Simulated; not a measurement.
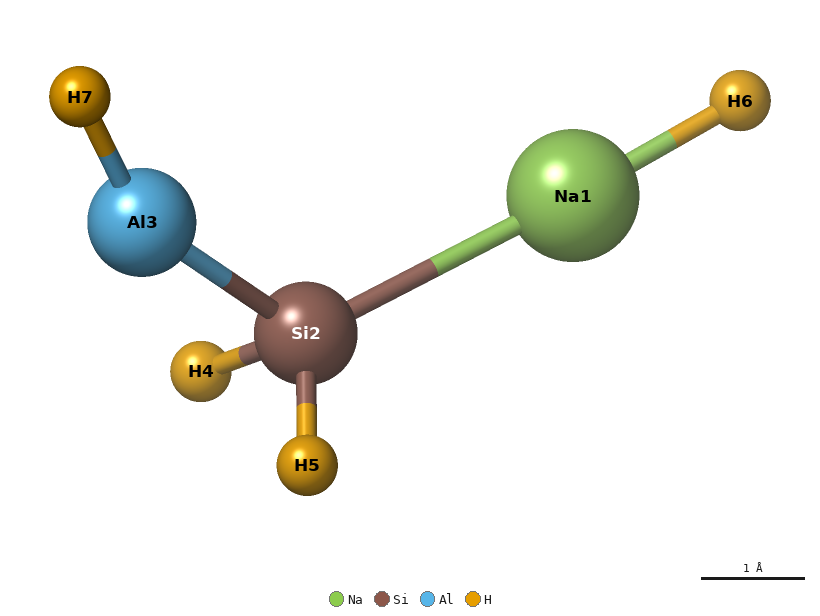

Orthographic view with a scale bar. Computed geometry: PBE-D4/def2-SVP optimisation. No frequency run is at hand to confirm it as a minimum.

Reconstruct the coordinates (Å) as seen: x to the right, y up, z towards the viewer, origin at the mean of the atomic positions.

```xyz
7
AlH4NaSi
Na   2.33   0.58  -0.98
Si  -0.29  -0.77  -0.18
Al  -1.90   0.32   1.19
H   -1.32  -1.14  -1.25
H   -0.28  -2.06   0.65
H    3.97   1.51  -1.46
H   -2.51   1.55   2.04
```

Run time: the run behind this (7 atoms in its input) took 20 s (wall time) on 2 threads of Arm Neoverse V2. The host was shared, and the program was a development build.
